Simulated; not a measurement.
# Na chain started as a zigzag: one chain at several levels of theory, part 3 of 4

How many channels does the Na chain started as a zigzag carry, and how sure is the answer?

DFT PBE, plane waves, PAW; relaxation of a chain's period (the session's first sound run).

So far, conductance of the lead as this run defines it (G₀): 1.00 in steps 3, 5 and 7.

## Step 8: Relaxing the period, cutoff 500 eV

This step: DFT r2SCAN, plane waves, PAW; relaxation of a chain's period.

The relaxation is repeated under another functional. r2SCAN also reads the kinetic-energy density; it often gives larger moments and wider gaps than PBE, at a higher cost. Against the first PBE run of this kind, the cutoff is 500 eV against 420.

input.yaml reads:

```yaml
crystal:
  lattice:
    - [9.0, 0.0, 0.0]
    - [0.0, 7.5, 0.0]
    - [0.0, 0.0, 5.5696334158]
  atoms:
    - { symbol: Na, position: [0.417738149, 0.5, 0.0], spin: 0.5 }
    - { symbol: Na, position: [0.582261851, 0.5, 0.5], spin: 0.5 }
magnetization:
  spin_polarized: true
kpoints:
  mp_grid: { grid: [1, 1, 15] }
scf:
  occupations: { method: fermi_dirac, width: 0.05 }
hamiltonian:
  xc: r2scan
relax:
  cell: { fix: [a, b, alpha, beta, gamma] }
  max_steps: 60
```

Launch:

```console
$ dft run input.yaml --threads 4 --pin off --max-ram 8192MiB --backend cpu --events-out ev --progress --plain --runs-dir out
```

Numbers of over 12 decimals in the logs are rounded to 6 here.

The program printed:

```text
[...]
Crystal: 2 atoms, lattice volume = 375.950 Å³
Basis set: ecut = 500 eV, 9567 PW (Γ), exchange–correlation on 288×240×180 points (64 copies of the dense FFT grid, shifted against one another)
Bands: 14, of which v1, the nominal top of the filled ones, is band 9 counted from 1 (8 counted from 0)
Symmetry: 8 space group operations
[...]
0.000000       0.000000      -0.001348
  P = ⅓ Tr σ = -0.3533 GPa (-3.533 kbar)
--- Relaxed structure (8 steps of the walk, 8 accepted, 1 SCFs on fresh bases) ---
[...]
cell:  # Å, volume = 306.9190 Å³
    - [9.0, 0.0, 0.0]
    - [0.0, 7.5, 0.0]
    - [0.0, 0.0, 4.546948]
  atoms:
    - { symbol: Na, position: [0.353943, 0.5, 0.0] }
    - { symbol: Na, position: [0.646057, 0.5, 0.500000] }
[key lines of the parts left out:]
SCF converged after 7 iterations
Magnetization: 0.0000 μB (9.0000 up, 9.0000 down)
Free energy (F): -2976.313251 eV
Fermi energy:    -1.069573 eV
```

Elapsed: 86 s, on 4 threads of Arm Neoverse V2, shared host; peak memory 1.4 GiB.

Step by step:

```
step  energy less that of the first step (eV)  largest force component (eV/Å)  pressure (GPa)  volume (Å³)
   1                                   0.0000                          0.2720           -0.07       375.95
   2                                  -0.0339                          0.2338           -0.12       374.10
   3                                  -0.0999                          0.0992           -0.27       369.20
   4                                  -0.1417                          0.0064           -0.37       350.40
   5                                  -0.1632                          0.0422           -0.42       332.03
   6                                  -0.1793                          0.0023           -0.37       313.23
   7                                  -0.1804                          0.0046           -0.36       304.97
   8                                  -0.1805                          0.0018           -0.35       306.92
  9*                                  -0.1801                          0.0019           -0.35       306.92
```

Relaxation steps marked * repeat the geometry before them on a plane-wave basis chosen anew for their cell, so energy and pressure can jump there.

Forces are held to the 8 operations that the run works with; a distortion that breaks them can't arise in this run.

```
cell as run  before  after   change
      c (Å)   5.570  4.547  -18.4 %
```

The atoms that moved most (Å, along periodic axes as changes of fractional coordinates times the final cell, across vacuum about the mean position):

```
atom      dx     dy     dz  length
 Na1  -0.574  0.000  0.000   0.574
 Na2   0.574  0.000  0.000   0.574
```

Final coordinates:

```xyz
2
Lattice="9.0000 0.0000 0.0000 0.0000 7.5000 0.0000 0.0000 0.0000 4.5469" Properties=species:S:1:pos:R:3
Na    3.1855    3.7500    0.0000
Na    5.8145    3.7500    2.2735
```

The cell's length comes to 4.547 Å, +0.9 % against the first run, with no moment. That is -18 % against the start, more than a small adjustment.

## Step 9: The wire at its relaxed period, level r2SCAN, cutoff 500 eV

This step: DFT r2SCAN, plane waves, PAW; channels and complex bands of a perfect chain.

The channels are counted again under r2SCAN, at the period that it gave. Its window is narrower, to save time.

input.yaml reads:

```yaml
crystal:
  lattice:
    - [9.0, 0.0, 0.0]
    - [0.0, 7.5, 0.0]
    - [0.0, 0.0, 4.5469475303]
  atoms:
    - { symbol: Na, position: [0.353943477, 0.5, 0.0] }
    - { symbol: Na, position: [0.646056523, 0.5, 0.5] }
kpoints:
  mp_grid: { grid: [1, 1, 18] }
  band_path: { path: ["Γ", Z], npoints: 60 }
scf:
  occupations: { method: fermi_dirac, width: 0.05 }
hamiltonian:
  xc: r2scan
output:
  transmission:
    e_range: [-0.7, 0.7]
    de: 0.035
    kmesh: [1, 1]
    reduced_basis: true
    leads: [[0, 0]]
  dos: { projected: true, e_range: [-6, 4] }
```

The program printed:

```text
[...]
Crystal: 2 atoms, lattice volume = 306.919 Å³
Basis set: ecut = 500 eV, 7815 PW (Γ), exchange–correlation on 288×240×144 points (64 copies of the dense FFT grid, shifted against one another)
Bands: 13, of which v1, the nominal top of the filled ones, is band 9 counted from 1 (8 counted from 0)
Symmetry: 8 space group operations
[...]
k-points: 10 of 18
[...]
k-point 9: bands = [... 5 lower, -28.1908, -28.1637, -28.1637, -1.0668, -1.0668, 1.1768, 1.1768, 1.7968]
--- Transmission ---
  basis      : 711 plane waves across, 7 finite elements along
  points     : 1, standing for a mesh of 1 x 1
[...]
crystal 0  : Na2, at the sites [0, 0], period 4.5469 Å: whole cells are its period
[...]
filled         : 0.7 meV under the level at which it is neutral
    channels       : 1.000000e0 a spin
[...]
[key lines of the parts left out:]
SCF converged after 7 iterations
Free energy (F): -2976.306981 eV
Fermi energy:    -1.067347 eV
```

Wall time 22 s (4 threads); peak memory 1.1 GiB.

The open channels of the lead, one spin by energy, zero at the Fermi level:

```
energy (eV)  open channels of the lead, one spin
     -0.700                                    1
     -0.595                                    1
     -0.490                                    1
     -0.385                                    1
     -0.315                                    1
     -0.210                                    1
     -0.105                                    1
      0.000                                    1
      0.105                                    1
      0.210                                    1
      0.315                                    2
      0.385                                    2
      0.490                                    2
      0.595                                    2
      0.700                                    2
```

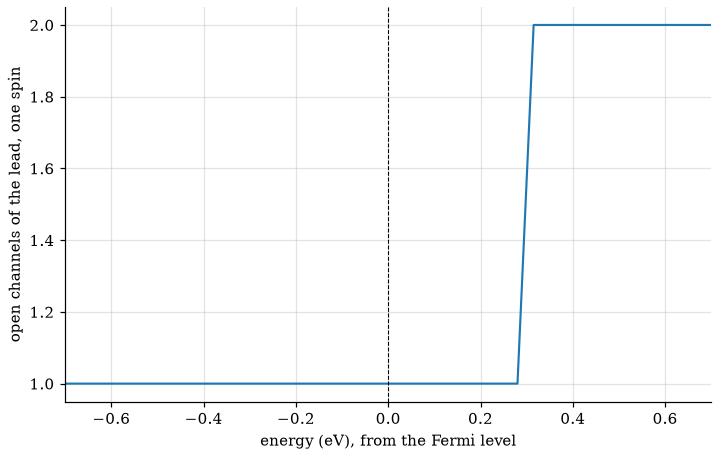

Open channels of the lead, one spin, plotted against energy.

At the computed energy nearest the Fermi level there are 1 channel a spin, and the thermal average gives 1.00 G₀.

## Step 10: The series together

Times are for 4 threads of Arm Neoverse V2, shared host. The series side by side:

```
no.   level  conductance of the lead as this run defines it (G₀)  time  memory (GiB)
  1     PBE                                                1.000  16 s          0.54
  2     LDA                                                1.001  14 s          0.52
  3  PBEsol                                                1.001  16 s          0.54
  4  r2SCAN                                                1.000  22 s           1.1
```

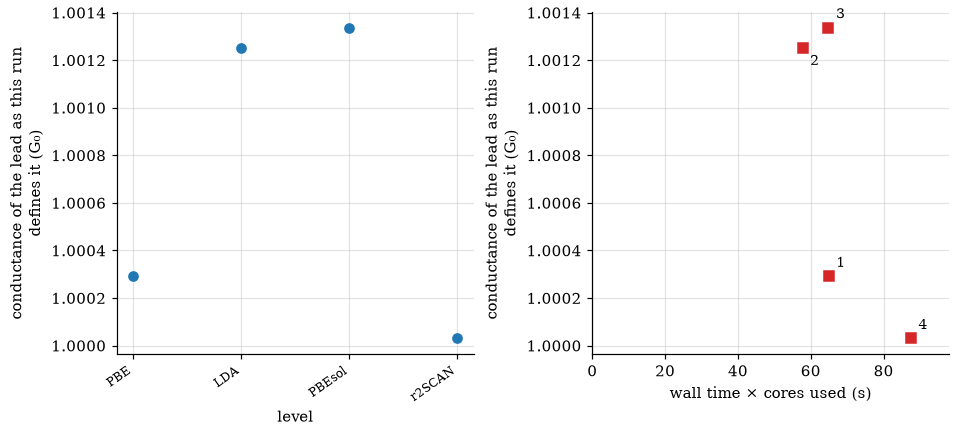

The series as plots; the last panel sets the first result against cost, with the runs numbered as in the table.

## Step 11: Relaxation of atoms and period, cutoff 1197.3 eV

This step: DFT PBE, plane waves, norm-conserving; relaxation of a chain's period.

The same functional on other atomic datasets tests how far the result hangs on the treatment of the cores. Against the first PBE run of this kind, the cutoff is 1197.3 eV against 420.

input.yaml reads:

```yaml
crystal:
  lattice:
    - [9.0, 0.0, 0.0]
    - [0.0, 7.5, 0.0]
    - [0.0, 0.0, 5.5696334158]
  atoms:
    - { symbol: Na, position: [0.417738149, 0.5, 0.0], spin: 0.5 }
    - { symbol: Na, position: [0.582261851, 0.5, 0.5], spin: 0.5 }
magnetization:
  spin_polarized: true
kpoints:
  mp_grid: { grid: [1, 1, 15] }
scf:
  occupations: { method: fermi_dirac, width: 0.05 }
hamiltonian:
  xc: pbe
  pseudopotentials: { kind: nc }
relax:
  cell: { fix: [a, b, alpha, beta, gamma] }
  max_steps: 60
```

The program printed:

```text
[...]
Crystal: 2 atoms, lattice volume = 375.950 Å³
Basis set: ecut = 1197.300995 eV, 35411 PW (Γ), exchange–correlation on 216×180×128 points (8 copies of the dense FFT grid, shifted against one another)
Bands: 14, of which v1, the nominal top of the filled ones, is band 9 counted from 1 (8 counted from 0)
Symmetry: 8 space group operations
[...]
0.000000      -0.427442       0.000000
        0.000000       0.000000      -0.008929
  P = ⅓ Tr σ = -0.2814 GPa (-2.814 kbar)
--- Relaxed structure (7 steps of the walk, 7 accepted, 1 SCFs on fresh bases) ---
[...]
cell:  # Å, volume = 304.3892 Å³
    - [9.0, 0.0, 0.0]
    - [0.0, 7.5, 0.0]
    - [0.0, 0.0, 4.509469]
  atoms:
    - { symbol: Na, position: [0.358914, 0.5, 0.0] }
    - { symbol: Na, position: [0.641086, 0.5, 0.5] }
[key lines of the parts left out:]
SCF converged after 5 iterations
Magnetization: -0.0000 μB (9.0000 up, 9.0000 down)
Free energy (F): -2487.044886 eV
Fermi energy:    -1.139920 eV
```

The job ended after 44 s (4 threads; peak memory 1.3 GiB).

The cell's length comes to 4.509 Å, +0.0 % against the first run, with no moment. That is -19 % against the start, more than a small adjustment.

## Step 12: Relaxation of atoms and period

This step: DFT PBE, plane waves, PAW; relaxation of a chain's period.

No moment formed, so a run without spin should agree; this checks it and saves time.

input.yaml, the sections that differ from step 11:

```yaml
crystal:
  lattice:
    - [9.0, 0.0, 0.0]
    - [0.0, 7.5, 0.0]
    - [0.0, 0.0, 5.5696334158]
  atoms:
    - { symbol: Na, position: [0.417738149, 0.5, 0.0] }
    - { symbol: Na, position: [0.582261851, 0.5, 0.5] }
hamiltonian:
  xc: pbe
# kpoints, scf, relax: as in step 11
# magnetization: removed
```

The program printed:

```text
[...]
Crystal: 2 atoms, lattice volume = 375.950 Å³
Basis set: ecut = 420 eV, 7369 PW (Γ), exchange–correlation on 128×108×80 points (8 copies of the dense FFT grid, shifted against one another)
Bands: 13, of which v1, the nominal top of the filled ones, is band 9 counted from 1 (8 counted from 0)
Symmetry: 8 space group operations
[...]
k-points: 8 of 15
[...]
0.000000      -0.427783       0.000000
       -0.000000       0.000000      -0.008841
  P = ⅓ Tr σ = -0.2816 GPa (-2.816 kbar)
--- Relaxed structure (7 steps of the walk, 7 accepted, 1 SCFs on fresh bases) ---
[...]
cell:  # Å, volume = 304.3230 Å³
    - [9.0, 0.0, 0.0]
    - [0.0, 7.5, 0.0]
    - [0.0, 0.0, 4.508489]
  atoms:
    - { symbol: Na, position: [0.358960, 0.500000, 0.0] }
    - { symbol: Na, position: [0.641040, 0.500000, 0.5] }
[key lines of the parts left out:]
SCF converged after 6 iterations
Free energy (F): -2971.988394 eV
Fermi energy:    -1.125152 eV
```

The job ended after 4.1 s (4 threads; peak memory 0.48 GiB; 15 s of CPU time).

The cell's length comes to 4.508 Å, -0.0 % against the first run, with spin left out. That is -19 % against the start, more than a small adjustment.

## Step 13: Side by side

Times are for 4 threads of Arm Neoverse V2, shared host. The runs compared:

```
no.          level  cell length along the wire (Å)   time  memory (GiB)
  1            PBE                           4.509   11 s          0.54
  2            LDA                           4.364  7.9 s          0.49
  3         PBEsol                           4.446   11 s          0.54
  4         r2SCAN                           4.547   86 s           1.4
  5  PBE, NC files                           4.509   44 s           1.3
  6   PBE, no spin                           4.508  4.1 s          0.48
```

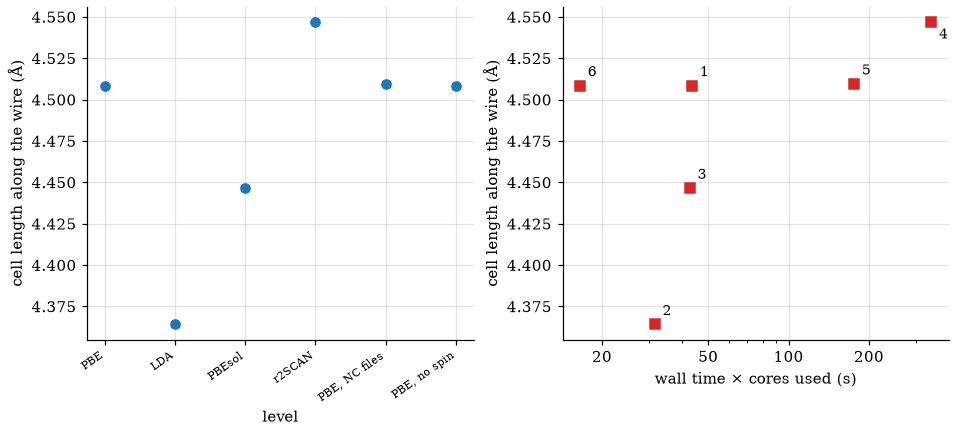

The series as plots; the last panel sets the first result against cost, with the runs numbered as in the table.

## Step 14: Two-component spinors

This step: DFT PBE, plane waves, fully relativistic PAW; channels of a perfect chain with spin-orbit coupling.

Spin-orbit coupling mixes the spins and splits bands that cross or touch without it, so it can open or close channels. Fully relativistic datasets take the place of the scalar ones. The window is narrow, since spinor matrices are twice as large.

input.yaml reads:

```yaml
crystal:
  lattice:
    - [9.0, 0.0, 0.0]
    - [0.0, 7.5, 0.0]
    - [0.0, 0.0, 4.5085091431]
  atoms:
    - { symbol: Na, position: [0.358966218, 0.5, 0.0] }
    - { symbol: Na, position: [0.641033782, 0.5, 0.5] }
kpoints:
  mp_grid: { grid: [1, 1, 18] }
  band_path: { path: ["Γ", Z], npoints: 60 }
scf:
  occupations: { method: fermi_dirac, width: 0.05 }
hamiltonian:
  xc: pbe
  pseudopotentials: { kind: paw_fr }
output:
  transmission:
    e_range: [-0.42, 0.42]
    de: 0.035
    kmesh: [1, 1]
    reduced_basis: false
    leads: [[0, 0]]
magnetization:
  noncollinear: true
  spin_orbit: true
```

The program printed:

```text
[...]
non-collinear run that drives no moment, with spin-orbit: no starting moment large enough to seed its density (crystal.atoms[].spin), no starting occupations that ask for one, no magnetisation constraint and no magnetic field, so the semilocal B_xc is pinned to zero
Crystal: 2 atoms, lattice volume = 304.324 Å³
Basis set: ecut = 420 eV, 5957 PW (Γ)
Bands: 26, of which v1, the nominal top of the filled ones, is band 18 counted from 1 (17 counted from 0)
Symmetry: 8 space group operations + 8 with time reversal
[...]
k-points: 10 of 18
Projection manifold: j_resolved (fully-relativistic pseudo-atomic orbitals)
[...]
SCF iter   1: F=—  HF=-2972.108280 eV  |F-HF|=—  |Δ(HF+E_count)|=         —  Δρ=4.10e-3  dr2=3.22e-1  dr2_m=0.00e0 (ungated)  ethr=3.10e-3  |M|=0.00e0 ∫|m|=0.00e0 μB  |m|>n=0.0e0 m-floor=0.0e0 τ_xc=0.0e0  β_m=1.00  ⟨swp⟩=12.6  Hψ=940  notcnv=0
[...]
spin=Noncollinear: LDOS preconditioning applied to the charge; magnetization (m_x, m_y, m_z) channels mix plain (no charge-response kernel on spin).
SCF iter   2: F=—  HF=-2972.010948 eV  |F-HF|=—  |Δ(HF+E_count)|=   9.73e-2  Δρ=1.65e-3  dr2=1.36e-2  dr2_m=0.00e0 (ungated)  ethr=1.79e-3  |M|=0.00e0 ∫|m|=0.00e0 μB  |m|>n=0.0e0 m-floor=0.0e0 τ_xc=0.0e0  β_m=1.00  ⟨swp⟩=3.3  Hψ=226  notcnv=0  defer=14
[...]
SCF iter   7: F=-2972.028086 eV  HF=-2972.028086 eV  |F-HF|=1.65e-8  |Δ(HF+E_count)|=   2.12e-7  Δρ=1.28e-6  dr2=2.92e-8  dr2_m=0.00e0 (ungated)  ethr=5.56e-10  |M|=0.00e0 ∫|m|=0.00e0 μB  |m|>n=0.0e0 m-floor=0.0e0 τ_xc=0.0e0  ⟨swp⟩=7.1  Hψ=518  notcnv=0
SCF 1 converged in 7 iterations: F = -2972.028086 eV  dr2 = 2.92e-8
[...]
transmission: 6 of 6 steps passed
SCF converged after 7 iterations
Magnetization: |M| = 0.0000 μB,  M = (+0.0000, +0.0000, +0.0000) μB
Absolute magnetization: 0.0000 μB (∫|m|)
  site 0: m = (+0.0000, +0.0000, +0.0000) μB, |m| = 0.0000 μB  (R = 1.40 Å)
  site 1: m = (+0.0000, +0.0000, +0.0000) μB, |m| = 0.0000 μB  (R = 1.40 Å)
Free energy (F): -2972.028086 eV
[...]
Internal energy: -2972.019152 eV  (E = F + TS)
E sigma→0 (E₀):  -2972.023619 eV
Entropy (-TS):   -0.008933 eV (-4.467 meV/atom)
Fermi energy:    -1.104526 eV
[...]
--- Band table (eV; the first three rows and the last of 10) ---
  k-point 0: bands = [... 14 lower, -26.9562, -26.9562, -2.9641, -2.9641, -0.8916, -0.8916, -0.2492, -0.2492, ... 4 higher]
  k-point 1: bands = [... 14 lower, -26.9563, -26.9563, -2.9408, -2.9408, -0.8687, -0.8687, -0.2271, -0.2271, ... 4 higher]
  k-point 2: bands = [... 14 lower, -26.9566, -26.9566, -2.8708, -2.8708, -0.8001, -0.8001, -0.1607, -0.1607, ... 4 higher]
  k-point 9: bands = [... 14 lower, -26.9624, -26.9624, -1.1009, -1.1009, -1.1009, -1.1009, 0.8918, 0.8918, ... 4 higher]
--- Transmission ---
  basis      : 595 plane waves across, 6 finite elements along
  points     : 1, standing for a mesh of 1 x 1
[...]
crystal 0  : Na2, at the sites [0, 0], period 4.5085 Å: whole cells are its period
[...]
filled         : 3.8 meV under the level at which it is neutral
    channels       : 2.000000e0 of both spins
[...]
```

It took 8.3 min on 4 threads; peak memory 5.1 GiB.

Numbers from this step:

```yaml
energy_at_zero_smearing: -2972.0236 eV
channels_at_the_energy_nearest_the_fermi_level_both_spins: 2
```

Open channels of the lead, both spins against energy, zero at the Fermi level:

```
energy (eV)  open channels of the lead, both spins
     -0.420                                      2
     -0.350                                      2
     -0.280                                      2
     -0.210                                      2
     -0.175                                      2
     -0.105                                      2
     -0.035                                      2
      0.000                                      2
      0.035                                      2
      0.105                                      2
      0.175                                      2
      0.210                                      2
      0.280                                      4
      0.350                                      4
      0.420                                      4
```

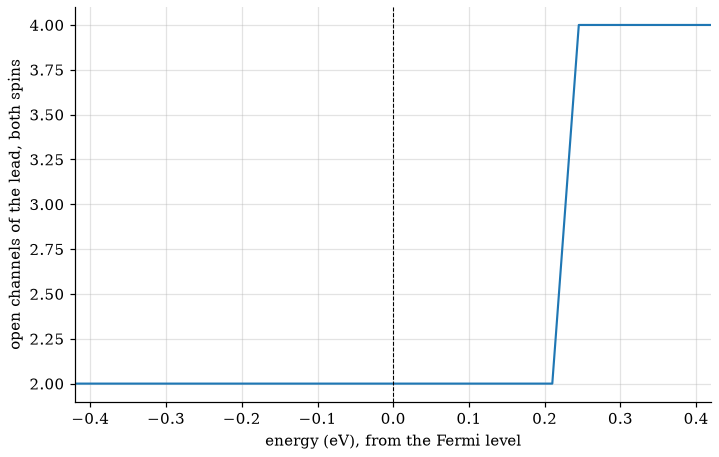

Open channels of the lead, both spins against energy.

The slowest values at each energy, most degenerate partners merged, listed up to 1.5 1/Å. The Im kz of the slowest decaying states by energy, zero at the Fermi level:

```
energy (eV)  decay 1 (Å⁻¹)  decay 2 (Å⁻¹)  decay 3 (Å⁻¹)  decay 4 (Å⁻¹)
     -0.385          0.395          0.578          0.671          0.819
     -0.315          0.371          0.562          0.657          0.808
     -0.210          0.332          0.536          0.634          0.791
     -0.105          0.288          0.509          0.611          0.774
      0.000          0.236          0.480          0.587          0.756
      0.105          0.168          0.450          0.562          0.738
      0.210         0.0277          0.417          0.536          0.719
      0.315          0.382          0.509          0.700          0.890
      0.385          0.356          0.490          0.687          0.879
```

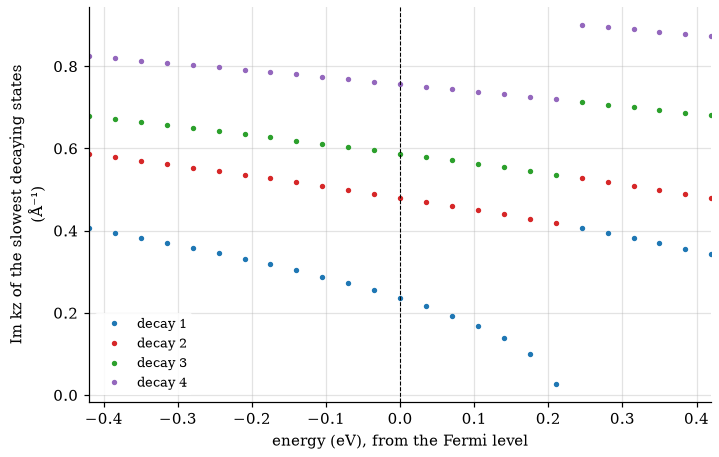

Im kz of the slowest decaying states against energy.

The electronic bands at the labelled points (eV, zero at the Fermi level):

```
point  band 17  band 18  band 19  band 20  band 21  band 22  band 23  band 24
    Γ    -1.86    -1.86     0.21     0.21     0.86     0.86     1.26     1.26
    Z     0.00     0.00     0.00     0.00     2.00     2.00     2.00     2.00
```

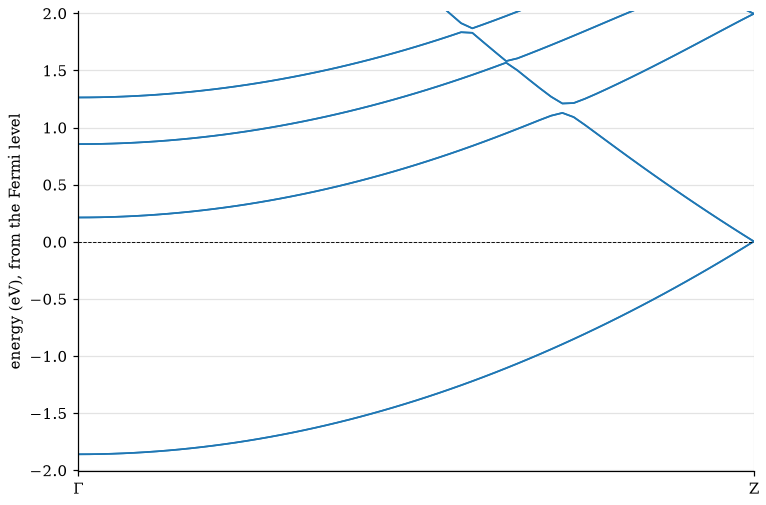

Electronic bands along the path.

At the computed energy nearest the Fermi level there are 2 spinor channels, and the thermal average gives 1.00 G₀.

(Continued in part 4 of 4.)

[Logs are printed without paths, hosts, clocks, repeated set-up lines and the standing remarks that a program may print on its own settings, such as how far it seeks lower states.]

[Hosts, paths, dates, database ids (printed as entryN), source tags and the programs' standing remarks are cut or masked in the printed files.]
